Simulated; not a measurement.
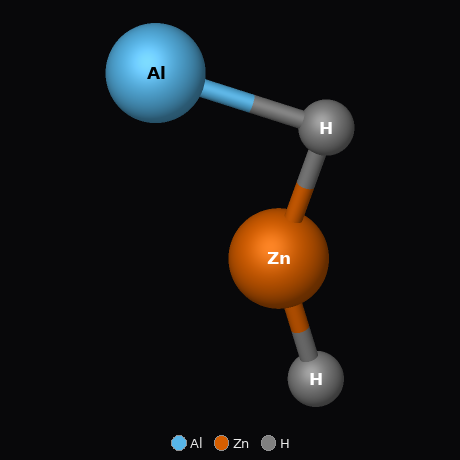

Charge 0, doublet. Computed geometry: PBE0-D4/def2-TZVP optimisation. No frequency run is at hand to confirm it as a minimum. Properties computed with UKS PBE0-D4/def2-TZVP.

Predict the main results.

The species is AlH₂Zn.
- dipole moment: 0.71 D
- ⟨S²⟩ of the determinant: 0.761

The PBE0-D4/def2-TZVP run behind this (4 atoms in its input) needed 18 s (wall time) on 2 threads of Arm Neoverse V1. The host was shared with other jobs. The program was a development build.
